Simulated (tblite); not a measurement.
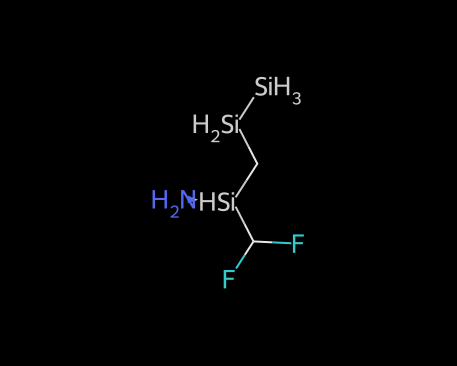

The picture comes from a calculation with tblite.

Skeletal drawing of a molecule.

Question: Write the SMILES.

Answer: N[Si@@H](C[SiH2][SiH3])C(F)F

Question: What is the molecular formula?

Answer: C2H11F2NSi3.

Question: An optimisation with GFN2-xTB gave a structure of which point group?

Answer: C1.

Run time: the GFN2-xTB harmonic vibrations run behind this (19 atoms in its input) took 2.9 s on one thread of Intel Xeon at 2.5 GHz, with a peak memory of 0.18 GiB. The host was shared with other jobs.
